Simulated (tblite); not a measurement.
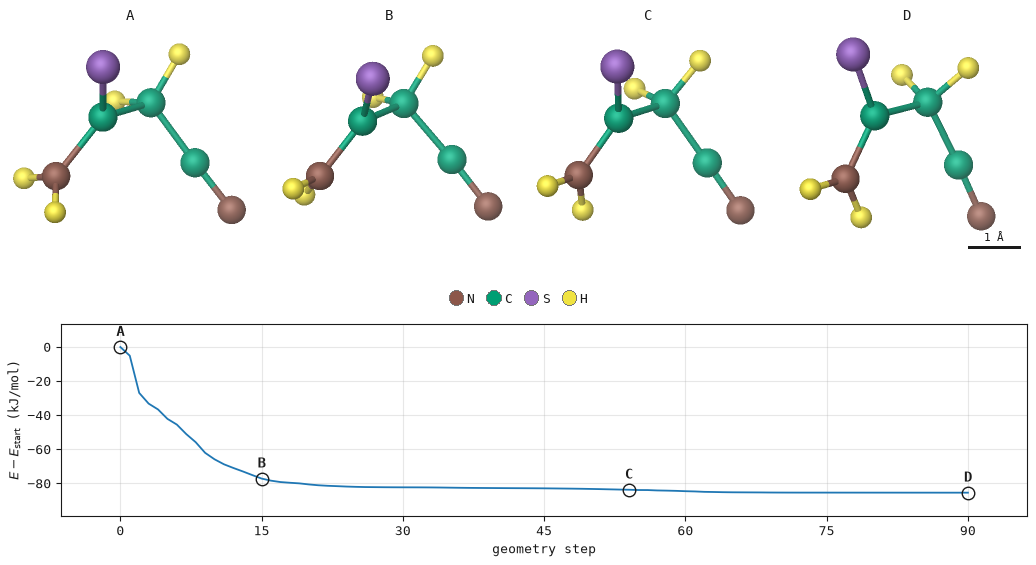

Frames of a relaxation of C$_{3}$H$_{4}$N$_{2}$S, marked on the history of the run. A ball-and-stick model, seen at a tilt.

Theory: tblite, GFN2-xTB geometry optimisation, gas phase. 

Q: Describe the path.

A: Over 90 geometry steps the energy falls by 85.4 kJ/mol. An H atom moves most after the best rigid fit: 1.42 Å. Largest moves by element: H 1.42 Å, N 0.71 Å, S 0.64 Å, C 0.37 Å. Among the contacts that change: C–N 1.451 → 1.339 Å, H–N 1.036 → 1.007 Å, C–H 1.121 → 1.096 Å, C–N 1.162 → 1.144 Å. Bond angles that change, for instance: C–N–H 115.3° → 122.0°, C–C–H 103.2° → 108.5°, C–C–C 107.7° → 112.8°. Groups turn about C–N by about 55°, C–C by about 40°. From step 0 to 15: an H atom moves most (0.61 Å), energy −77.1 kJ/mol. From step 15 to 54: an H atom moves most (0.49 Å), energy −6.54 kJ/mol. From step 54 to 90: the S atom moves most (0.55 Å), energy −1.72 kJ/mol.

```json
{"step": "0", "E − E(0), kJ/mol": "0.00"}
{"step": "1", "E − E(0), kJ/mol": "-5.07"}
{"step": "2", "E − E(0), kJ/mol": "-26.89"}
{"step": "3", "E − E(0), kJ/mol": "-33.16"}
{"step": "4", "E − E(0), kJ/mol": "-36.59"}
{"step": "5", "E − E(0), kJ/mol": "-42.11"}
{"step": "6", "E − E(0), kJ/mol": "-45.47"}
{"step": "7", "E − E(0), kJ/mol": "-51.05"}
{"step": "8", "E − E(0), kJ/mol": "-55.80"}
{"step": "9", "E − E(0), kJ/mol": "-62.03"}
{"step": "10", "E − E(0), kJ/mol": "-65.82"}
{"step": "14", "E − E(0), kJ/mol": "-75.06"}
{"step": "18", "E − E(0), kJ/mol": "-79.58"}
{"step": "23", "E − E(0), kJ/mol": "-81.57"}
{"step": "27", "E − E(0), kJ/mol": "-82.15"}
{"step": "31", "E − E(0), kJ/mol": "-82.27"}
{"step": "35", "E − E(0), kJ/mol": "-82.45"}
{"step": "39", "E − E(0), kJ/mol": "-82.66"}
{"step": "44", "E − E(0), kJ/mol": "-82.82"}
{"step": "48", "E − E(0), kJ/mol": "-83.04"}
{"step": "52", "E − E(0), kJ/mol": "-83.45"}
{"step": "56", "E − E(0), kJ/mol": "-83.87"}
{"step": "61", "E − E(0), kJ/mol": "-84.67"}
{"step": "65", "E − E(0), kJ/mol": "-85.18"}
{"step": "69", "E − E(0), kJ/mol": "-85.31"}
{"step": "73", "E − E(0), kJ/mol": "-85.35"}
{"step": "77", "E − E(0), kJ/mol": "-85.36"}
{"step": "82", "E − E(0), kJ/mol": "-85.37"}
{"step": "86", "E − E(0), kJ/mol": "-85.39"}
{"step": "90", "E − E(0), kJ/mol": "-85.39"}
```
